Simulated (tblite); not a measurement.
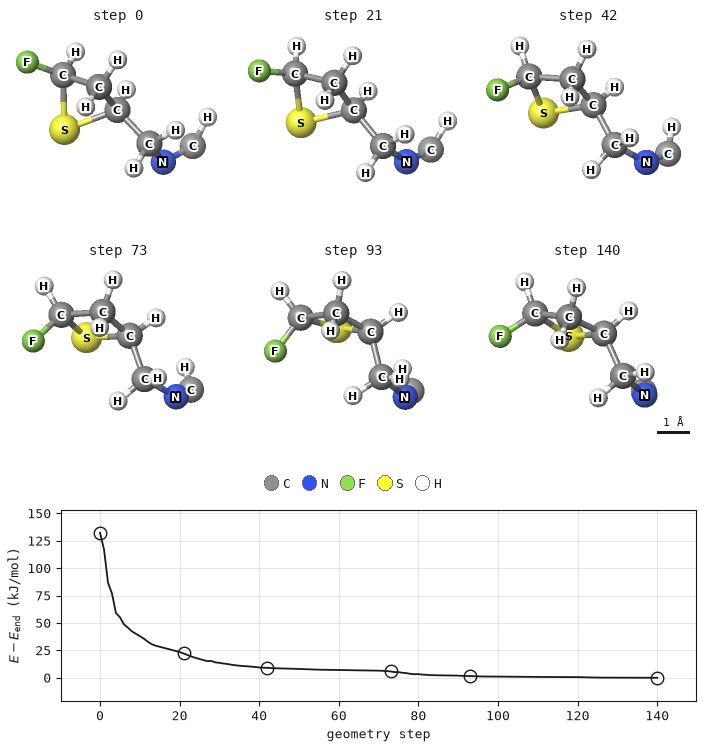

Frames of a relaxation of C5H7FNS (multiplicity 2), marked on the history of the run. A ball-and-stick model, seen from a free direction.

Level of theory: GFN2-xTB geometry optimisation, gas phase in tblite. 

What happens along the run?

Answer. An H atom moves most after the best rigid fit: 2.07 Å. Largest moves by element: H 2.07 Å, S 1.68 Å, F 1.35 Å, C 0.70 Å, N 0.55 Å. Among the contacts that change: C–N 1.286 → 1.206 Å, C–S 1.821 → 1.853 Å, C–H 1.118 → 1.093 Å, C–N 1.425 → 1.443 Å. Among the angles between lasting bonds that change: N–C–H 121.4° → 138.6°, C–N–C 122.4° → 135.6°, C–C–C 85.4° → 97.1°. Groups turn about C–N by about 105°, C–C by about 25°. The energy falls by 132.3 kJ/mol in 140 geometry steps. From step 0 to 21: H atoms move most (0.51 Å), energy −110.1 kJ/mol. From step 21 to 42: the F atom moves most (0.63 Å), energy −13.1 kJ/mol. From step 42 to 73: an H atom moves most (0.63 Å), energy −3.27 kJ/mol. From step 73 to 93: an H atom moves most (0.64 Å), energy −4.33 kJ/mol. From step 93 to 140: the F atom moves most (0.56 Å), energy −1.45 kJ/mol.

| step | E − E(0), kJ/mol |
| --- | --- |
| 0 | 0.00 |
| 1 | -15.18 |
| 2 | -45.51 |
| 3 | -55.38 |
| 4 | -73.25 |
| 5 | -76.99 |
| 6 | -83.45 |
| 7 | -86.55 |
| 8 | -89.89 |
| 9 | -92.05 |
| 10 | -94.24 |
| 17 | -105.89 |
| 24 | -114.11 |
| 31 | -119.27 |
| 37 | -121.80 |
| 44 | -123.59 |
| 51 | -124.40 |
| 58 | -125.08 |
| 65 | -125.39 |
| 72 | -126.12 |
| 78 | -128.69 |
| 85 | -130.03 |
| 92 | -130.68 |
| 99 | -131.16 |
| 106 | -131.42 |
| 113 | -131.58 |
| 119 | -131.65 |
| 126 | -132.13 |
| 133 | -132.25 |
| 140 | -132.28 |

Time and hardware: the GFN2-xTB geometry optimisation behind this (15 atoms in its input) took 0.91 s (wall time) on one thread of Arm Neoverse V1, with a peak memory of 0.18 GiB. The host was shared, so the time is rough.
